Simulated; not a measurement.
# Molecular dynamics of PtSe₂ (part 1 of 2)

- system: PtSe₂ (R3m, 3 atoms in the cell)
- method: DFT, r2SCAN, plane waves, PAW, no spin polarisation

The structure was built on a prototype by a generator. The geometry comes from this level: r2scan-rvv10. It belongs to a series of runs on one base structure; here: NVT, Nosé–Hoover thermostat at 1000 K. Figures and captions count atoms from 1; the log counts them from 0 in places.

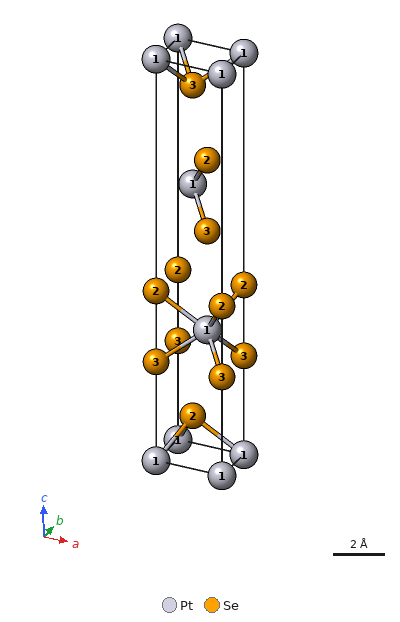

The starting structure (ball-and-stick view of the cell 3 times as large as that of the calculation, set on its symmetry axes, seen slightly off an axis; atoms are numbered from 1 in the order of the input). An atom can appear more than once, as a periodic image. Near neighbours in the periodic cell (some may lie outside the picture): Pt has 6 Se at 2.54 to 2.57 Å; Se has 3 Pt at 2.54 to 2.57 Å.

**Input**
```yaml
crystal:
  lattice:
    - [1.8204971909, 1.0510645433, 5.4845021713]
    - [-1.8204971909, 1.0510645433, 5.4845021713]
    - [0.0, -2.1021290863, 5.4845021714]
  atoms:
    - { symbol: Pt, position: [-0.0007636744, -0.0007636744, -0.0007636744] }
    - { symbol: Se, position: [0.4219829426, 0.4219829426, 0.4219829426] }
    - { symbol: Se, position: [0.2454473985, 0.2454473985, 0.2454473985] }
kpoints:
  mp_grid: { grid: [4, 4, 4] }
hamiltonian:
  xc: r2scan
scf:
  occupations: { method: fermi_dirac, width: 0.086 }
md:
  ensemble: nvt_nose_hoover
  temperature: 1000
  timestep: 3.0
  n_steps: 20
  initial_velocities: maxwell_boltzmann
  seed: 3949
```

Run on 4 threads of Arm Neoverse N1, 98 GiB of memory available, shared host.

Launch command:
```bash
dft run input.yaml --threads 4 --pin off --max-ram 3686MiB --backend cpu --events-out ev --progress --plain --runs-dir out
```

**The program's output**
```
Warning: md: disabling space-group detection — thermal motion breaks the input geometry's symmetry, so no spatial operation reduces the k-mesh or symmetrises the density; time reversal is kept, so that k and −k are solved as one point where they differ and the mesh holds both, and exact exchange and, on two spinor components, a DFT+U term hold to it where the run has them: on two components no moment then forms, and a state that bears one, which a typed moment (crystal.atoms[].spin; refused beside efield: under a hybrid functional) reaches, can lie lower, under hf by electronvolts; crystal.symmetry.detect: false (a key that needs symmetry detection or time reversal refuses this as the deck is read) with time_reversal: false beside it drops time reversal too
basis.fft_grid_basis auto: the FFT boxes are laid along the combinations [[1, 0, -1], [0, 1, -1], [0, 0, 1]] of the cell's own vectors, 3.641, 3.641 and 5.874 Å long. The dense box has 27×27×45 points. Along the cell's own vectors, as sized, it would have 45×45×45, 2.78 times as many. Of the 6 symmetry operations that the crystal satisfies within crystal.symmetry.tolerance (time reversal apart; of a slab, those that keep its plane) the dense box along the cell's own vectors carries 6, and the one as laid loses 4 of those. basis.fft_grid_basis: typed keeps the cell's own vectors: state it where this run's energies or levels are differenced outside the engine with another run's, or held beside a run that keeps those vectors.
Engine: dft, aarch64-unknown-linux-gnu
Pseudopotentials: kind: paw
Pseudopotential: Pt, paw, valence charge 18, recommended cutoff 500 eV (meta_gga), Pt.paw
Pseudopotential: Se, paw, valence charge 16, recommended cutoff 500 eV (meta_gga), Se.paw
Functional definition: r2SCAN
  parameter k0 = 0.174
  parameter k1 = 0.065
  parameter a1 = 4.9479
  exchange = r2scan_x(k0 = k0, k1 = k1, a1 = a1)
  correlation = r2scan_c
Crystal: 3 atoms, lattice volume = 62.966 Å³
Basis set: ecut = 500 eV, 1633 PW (Γ), FFT grids on a1−a3, a2−a3, a3, exchange–correlation on 108×108×180 points (64 copies of the dense FFT grid, shifted against one another)
Bands: 30, of which v1, the nominal top of the filled ones, is band 25 counted from 1 (24 counted from 0)
Symmetry: 1 space group operations
k-points: 36 of 64 (time reversal used)
Non-local potential: Pt, projectors of the file, l = 0: 3, l = 1: 2, l = 2: 2, l = 3: 1
Non-local potential: Se, projectors of the file, l = 0: 2, l = 1: 2, l = 2: 3, l = 3: 1
PAW form: soft (Blöchl's): semilocal exchange-correlation on the pseudo side does not see the compensation charge
PAW frozen core: Pt, regenerated for the run's functional (the file was generated under x = pbe(κ = 0.804, μ = 0.2195149727645171), c = pbe(β = 0.06672455060314922))
PAW frozen core: Se, regenerated for the run's functional (the file was generated under x = pbe(κ = 0.804, μ = 0.2195149727645171), c = pbe(β = 0.06672455060314922))
PAW one-centre angular grid: Pt, 590 points (default); XC on 160 Gauss nodes
PAW one-centre angular grid: Se, 590 points (default); XC on 160 Gauss nodes
Initial density: superposition of atomic densities (neutral atoms: chi_scale 0, normalization atom), corrected by the library's trained network
Initial wavefunctions: pseudopotential atomic-orbital guess
Functional: x = r2scan, c = r2scan; τ floored in thin density (d = 2e-4 eV/Å³)
SCF iter   1: F=—  HF=-23493.038601 eV  |F-HF|=—  |Δ(HF+E_count)|=         —  Δρ=1.10e-2  dr2=7.72e-2  dr2_τ=3.59e-2  ethr=1.77e-3  ⟨swp⟩=5.8  Hψ=4287  notcnv=0
preconditioner: auto → LDOS  [metal: Δε(μ)=0.154 eV  Ē_g=10.098 eV  σ=0.086 eV  W_gap=0.38  n_scr=22 (ndim 8)  ℏωp=21.9 eV  f_vac=0.029  D(μ)=1.15/eV (n_scr^D=2)  β→1.0]
SCF iter   2: F=—  HF=-23493.053237 eV  |F-HF|=—  |Δ(HF+E_count)|=   1.46e-2  Δρ=5.13e-3  dr2=1.66e-2  dr2_τ=7.05e-3  ethr=1.54e-4  ⟨swp⟩=2.0  Hψ=2376  notcnv=0
SCF iter   3: F=—  HF=-23493.048624 eV  |F-HF|=—  |Δ(HF+E_count)|=   4.61e-3  Δρ=8.70e-4  dr2=6.55e-4  dr2_τ=4.39e-5  ethr=3.31e-5  ⟨swp⟩=2.0  Hψ=2083  notcnv=0
SCF iter   4: F=—  HF=-23493.048448 eV  |F-HF|=—  |Δ(HF+E_count)|=   1.76e-4  Δρ=2.59e-4  dr2=3.97e-5  dr2_τ=7.61e-6  ethr=1.31e-6  ⟨swp⟩=2.0  Hψ=1837  notcnv=0
SCF iter   5: F=—  HF=-23493.048467 eV  |F-HF|=—  |Δ(HF+E_count)|=   1.92e-5  Δρ=6.92e-5  dr2=3.72e-6  dr2_τ=1.80e-7  ethr=7.94e-8  ⟨swp⟩=2.0  Hψ=1477  notcnv=0
SCF iter   6: F=—  HF=-23493.048471 eV  |F-HF|=—  |Δ(HF+E_count)|=   3.38e-6  Δρ=2.01e-5  dr2=2.65e-7  dr2_τ=1.47e-8  ethr=7.43e-9  ⟨swp⟩=2.0  Hψ=1500  notcnv=0
SCF iter   7: F=—  HF=-23493.048471 eV  |F-HF|=—  |Δ(HF+E_count)|=   6.79e-8  Δρ=3.74e-6  dr2=4.25e-9  dr2_τ=6.93e-10  ethr=5.30e-10  ⟨swp⟩=2.0  Hψ=1835  notcnv=0
SCF iter   8: F=-23493.048471 eV  HF=-23493.048471 eV  |F-HF|=5.86e-10  |Δ(HF+E_count)|=   1.07e-8  Δρ=8.06e-7  dr2=1.79e-10  dr2_τ=2.68e-11  ethr=6.00e-12  ⟨swp⟩=4.0  Hψ=3946  notcnv=0
SCF 1 converged in 8 iterations: F = -23493.048471 eV  dr2 = 1.79e-10
  greatest PAW one-centre occupation: 1.000 electrons in one spin orbital (limit 2), on the Pt atom at site 0 (counted from 0), in its partial waves of l = 0
md step     0: t =     0.00 fs  T =  1000.0 K  F+E_penalty+E_count = -23493.04847067 eV  E_kin = 0.258520 eV  conserved = -23492.78995067 eV  (8 SCF iters)
Initial density: handed on by an earlier stage of this run
Initial wavefunctions: those handed on with the density
iter 1 solved again at ethr=2.47e-6 eV; its pass at ethr=3.10e-3 eV (dr2=1.24e-3 eV) is discarded
SCF iter   1: F=—  HF=-23493.040218 eV  |F-HF|=—  |Δ(HF+E_count)|=         —  Δρ=1.82e-3  dr2=1.18e-3  dr2_τ=1.63e-2  ethr=2.47e-6  ⟨swp⟩=2.0  Hψ=5766  notcnv=0
preconditioner: auto → LDOS  [metal: Δε(μ)=0.027 eV  Ē_g=10.071 eV  σ=0.086 eV  W_gap=0.08  n_scr=22 (ndim 8)  ℏωp=21.9 eV  f_vac=0.032  D(μ)=1.20/eV (n_scr^D=2)  β→1.0]
SCF iter   2: F=—  HF=-23493.046527 eV  |F-HF|=—  |Δ(HF+E_count)|=   6.31e-3  Δρ=8.14e-4  dr2=5.21e-4  dr2_τ=2.91e-5  ethr=2.36e-6  ⟨swp⟩=2.0  Hψ=1990  notcnv=0
SCF iter   3: F=—  HF=-23493.046380 eV  |F-HF|=—  |Δ(HF+E_count)|=   1.47e-4  Δρ=2.11e-4  dr2=1.25e-5  dr2_τ=2.17e-6  ethr=1.04e-6  ⟨swp⟩=2.0  Hψ=1404  notcnv=0
SCF iter   4: F=—  HF=-23493.046384 eV  |F-HF|=—  |Δ(HF+E_count)|=   4.29e-6  Δρ=5.68e-5  dr2=2.24e-6  dr2_τ=1.35e-7  ethr=2.50e-8  ⟨swp⟩=2.0  Hψ=1981  notcnv=0
SCF iter   5: F=—  HF=-23493.046387 eV  |F-HF|=—  |Δ(HF+E_count)|=   2.97e-6  Δρ=1.96e-5  dr2=2.28e-7  dr2_τ=1.63e-8  ethr=4.47e-9  ⟨swp⟩=2.5  Hψ=1807  notcnv=0
SCF iter   6: F=—  HF=-23493.046387 eV  |F-HF|=—  |Δ(HF+E_count)|=   5.66e-8  Δρ=4.49e-6  dr2=6.20e-9  dr2_τ=3.31e-10  ethr=4.55e-10  ⟨swp⟩=2.0  Hψ=1920  notcnv=0
SCF iter   7: F=-23493.046387 eV  HF=-23493.046387 eV  |F-HF|=3.86e-10  |Δ(HF+E_count)|=  5.86e-10  Δρ=1.33e-6  dr2=8.53e-10  dr2_τ=1.02e-10  ethr=6.00e-12  ⟨swp⟩=4.0  Hψ=3935  notcnv=0
SCF 2 converged in 7 iterations: F = -23493.046387 eV  dr2 = 8.53e-10
md step     1: t =     3.00 fs  T =   991.9 K  F+E_penalty+E_count = -23493.04638724 eV  E_kin = 0.256421 eV  conserved = -23492.78996622 eV  (7 SCF iters)
[... from here on the SCF iterations and repeated set-up lines of each step are left out, up to the last step ...]
SCF 3 converged in 7 iterations: F = -23493.041240 eV  dr2 = 1.01e-9
md step     2: t =     6.00 fs  T =   972.0 K  F+E_penalty+E_count = -23493.04123956 eV  E_kin = 0.251275 eV  conserved = -23492.78997033 eV  (7 SCF iters)
SCF 4 converged in 7 iterations: F = -23493.033017 eV  dr2 = 9.19e-10
md step     3: t =     9.00 fs  T =   940.3 K  F+E_penalty+E_count = -23493.03301677 eV  E_kin = 0.243075 eV  conserved = -23492.78996455 eV  (7 SCF iters)
SCF 5 converged in 7 iterations: F = -23493.021853 eV  dr2 = 8.04e-10
md step     4: t =    12.00 fs  T =   897.3 K  F+E_penalty+E_count = -23493.02185320 eV  E_kin = 0.231968 eV  conserved = -23492.78995141 eV  (7 SCF iters)
SCF 6 converged in 4 iterations: F = -23493.007999 eV  dr2 = 5.10e-10
md step     5: t =    15.00 fs  T =   844.1 K  F+E_penalty+E_count = -23493.00799919 eV  E_kin = 0.218215 eV  conserved = -23492.78993311 eV  (4 SCF iters)
SCF 7 converged in 3 iterations: F = -23492.991795 eV  dr2 = 4.23e-10
md step     6: t =    18.00 fs  T =   782.0 K  F+E_penalty+E_count = -23492.99179517 eV  E_kin = 0.202171 eV  conserved = -23492.78991075 eV  (3 SCF iters)
SCF 8 converged in 3 iterations: F = -23492.973661 eV  dr2 = 6.65e-10
md step     7: t =    21.00 fs  T =   712.8 K  F+E_penalty+E_count = -23492.97366074 eV  E_kin = 0.184267 eV  conserved = -23492.78988285 eV  (3 SCF iters)
SCF 9 converged in 3 iterations: F = -23492.954110 eV  dr2 = 4.37e-10
md step     8: t =    24.00 fs  T =   638.4 K  F+E_penalty+E_count = -23492.95410978 eV  E_kin = 0.165027 eV  conserved = -23492.78984676 eV  (3 SCF iters)
SCF 10 converged in 3 iterations: F = -23492.933774 eV  dr2 = 6.12e-10
md step     9: t =    27.00 fs  T =   561.2 K  F+E_penalty+E_count = -23492.93377434 eV  E_kin = 0.145083 eV  conserved = -23492.78980187 eV  (3 SCF iters)
SCF 11 converged in 6 iterations: F = -23492.913405 eV  dr2 = 2.24e-9
md step    10: t =    30.00 fs  T =   484.2 K  F+E_penalty+E_count = -23492.91340508 eV  E_kin = 0.125176 eV  conserved = -23492.78975082 eV  (6 SCF iters)
SCF 12 converged in 4 iterations: F = -23492.893836 eV  dr2 = 5.40e-11
md step    11: t =    33.00 fs  T =   410.5 K  F+E_penalty+E_count = -23492.89383612 eV  E_kin = 0.106123 eV  conserved = -23492.78969746 eV  (4 SCF iters)
SCF 13 converged in 3 iterations: F = -23492.875924 eV  dr2 = 1.72e-9
md step    12: t =    36.00 fs  T =   343.3 K  F+E_penalty+E_count = -23492.87592425 eV  E_kin = 0.088759 eV  conserved = -23492.78964622 eV  (3 SCF iters)
SCF 14 converged in 2 iterations: F = -23492.860478 eV  dr2 = 1.66e-9
md step    13: t =    39.00 fs  T =   285.7 K  F+E_penalty+E_count = -23492.86047774 eV  E_kin = 0.073872 eV  conserved = -23492.78960240 eV  (2 SCF iters)
SCF 15 converged in 3 iterations: F = -23492.848184 eV  dr2 = 1.93e-10
md step    14: t =    42.00 fs  T =   240.3 K  F+E_penalty+E_count = -23492.84818407 eV  E_kin = 0.062134 eV  conserved = -23492.78957055 eV  (3 SCF iters)
SCF 16 converged in 3 iterations: F = -23492.839544 eV  dr2 = 2.01e-10
md step    15: t =    45.00 fs  T =   209.1 K  F+E_penalty+E_count = -23492.83954447 eV  E_kin = 0.054045 eV  conserved = -23492.78955390 eV  (3 SCF iters)
SCF 17 converged in 2 iterations: F = -23492.834825 eV  dr2 = 2.24e-9
md step    16: t =    48.00 fs  T =   193.0 K  F+E_penalty+E_count = -23492.83482454 eV  E_kin = 0.049883 eV  conserved = -23492.78955410 eV  (2 SCF iters)
SCF 18 converged in 3 iterations: F = -23492.834028 eV  dr2 = 4.20e-11
md step    17: t =    51.00 fs  T =   192.2 K  F+E_penalty+E_count = -23492.83402799 eV  E_kin = 0.049687 eV  conserved = -23492.78957097 eV  (3 SCF iters)
SCF 19 converged in 3 iterations: F = -23492.836898 eV  dr2 = 1.50e-10
md step    18: t =    54.00 fs  T =   206.0 K  F+E_penalty+E_count = -23492.83689832 eV  E_kin = 0.053250 eV  conserved = -23492.78960240 eV  (3 SCF iters)
SCF 20 converged in 2 iterations: F = -23492.842948 eV  dr2 = 7.67e-10
md step    19: t =    57.00 fs  T =   232.7 K  F+E_penalty+E_count = -23492.84294767 eV  E_kin = 0.060150 eV  conserved = -23492.78964462 eV  (2 SCF iters)
iter 1 solved again at ethr=2.39e-7 eV; its pass at ethr=3.10e-3 eV (dr2=1.20e-4 eV) is discarded
SCF iter   1: F=—  HF=-23492.851069 eV  |F-HF|=—  |Δ(HF+E_count)|=         —  Δρ=5.64e-4  dr2=1.35e-4  dr2_τ=5.03e-4  ethr=2.39e-7  ⟨swp⟩=3.0  Hψ=5781  notcnv=0
preconditioner: auto → LDOS  [metal: Δε(μ)=0.012 eV  Ē_g=10.140 eV  σ=0.086 eV  W_gap=0.03  n_scr=22 (ndim 8)  ℏωp=21.9 eV  f_vac=0.032  D(μ)=1.52/eV (n_scr^D=8)  β→1.0]
SCF iter   2: F=—  HF=-23492.851526 eV  |F-HF|=—  |Δ(HF+E_count)|=   4.57e-4  Δρ=2.71e-4  dr2=8.05e-5  dr2_τ=2.74e-6  ethr=2.39e-7  ⟨swp⟩=2.0  Hψ=1867  notcnv=0
SCF iter   3: F=—  HF=-23492.851505 eV  |F-HF|=—  |Δ(HF+E_count)|=   2.14e-5  Δρ=5.13e-5  dr2=1.81e-6  dr2_τ=9.87e-8  ethr=1.61e-7  ⟨swp⟩=2.0  Hψ=1407  notcnv=0
SCF iter   4: F=—  HF=-23492.851508 eV  |F-HF|=—  |Δ(HF+E_count)|=   2.88e-6  Δρ=1.64e-5  dr2=1.53e-7  dr2_τ=2.31e-8  ethr=3.62e-9  ⟨swp⟩=2.1  Hψ=1579  notcnv=0
SCF iter   5: F=—  HF=-23492.851508 eV  |F-HF|=—  |Δ(HF+E_count)|=   3.38e-8  Δρ=4.37e-6  dr2=1.10e-8  dr2_τ=3.06e-9  ethr=3.07e-10  ⟨swp⟩=2.0  Hψ=1906  notcnv=0
SCF iter   6: F=-23492.851508 eV  HF=-23492.851508 eV  |F-HF|=1.75e-10  |Δ(HF+E_count)|=   2.52e-9  Δρ=1.06e-6  dr2=6.42e-10  dr2_τ=1.13e-10  ethr=6.00e-12  ⟨swp⟩=4.4  Hψ=3984  notcnv=0
SCF 21 converged in 6 iterations: F = -23492.851508 eV  dr2 = 6.42e-10
md step    20: t =    60.00 fs  T =   270.0 K  F+E_penalty+E_count = -23492.85150777 eV  E_kin = 0.069793 eV  conserved = -23492.78969310 eV  (6 SCF iters)
iter 1 solved again at ethr=1.29e-12 eV; its pass at ethr=3.10e-3 eV (dr2=6.43e-10 eV) is discarded
SCF iter   1: F=—  HF=-23492.851508 eV  |F-HF|=—  |Δ(HF+E_count)|=         —  Δρ=1.06e-6  dr2=6.43e-10  dr2_τ=1.13e-10  ethr=1.29e-12  ⟨swp⟩=2.0  Hψ=4640  notcnv=0
preconditioner: auto → LDOS  [metal: Δε(μ)=0.012 eV  Ē_g=10.140 eV  σ=0.086 eV  W_gap=0.04  n_scr=22 (ndim 8)  ℏωp=21.9 eV  f_vac=0.032  D(μ)=1.53/eV (n_scr^D=8)  β→1.0]
SCF iter   2: F=-23492.851508 eV  HF=-23492.851508 eV  |F-HF|=1.78e-10  |Δ(HF+E_count)|=  5.49e-10  Δρ=5.45e-7  dr2=2.46e-10  dr2_τ=3.31e-11  ethr=1.29e-12  ⟨swp⟩=4.0  Hψ=3458  notcnv=0
SCF 22 converged in 2 iterations: F = -23492.851508 eV  dr2 = 2.46e-10
```

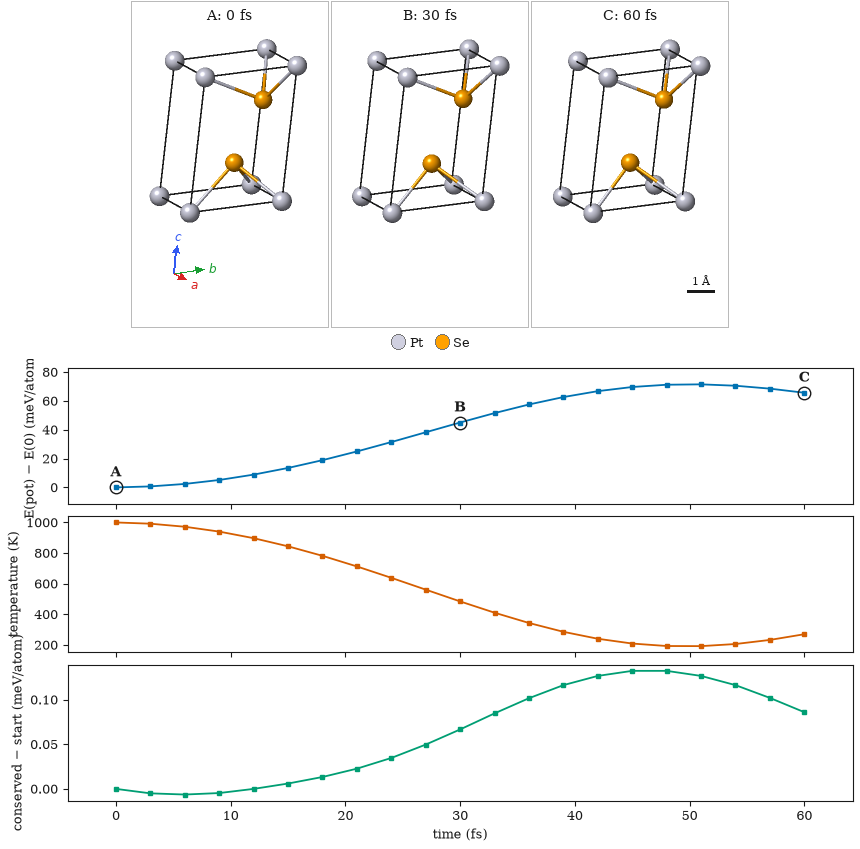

Frames of the molecular dynamics (ball-and-stick, reduced simulation cell, seen slightly off an axis) above the curves, on which the letters mark them. The trajectory kept here has 21 frames over 60 fs. The temperature starts at 1000 K, ranges from 192 to 1000 K and averages 279 K over the second half. The potential energy ends 65.7 meV/atom above its first value. The conserved quantity stays within 0.14 meV/atom. With the common drift removed, the root-mean-square displacement is 0.15 Å.

Cost: the r2SCAN dynamics run behind this (3 atoms in its input) took 89 s of wall time on 4 threads of Arm Neoverse N1. The machine was shared, so the time is rough. The program was a development build.
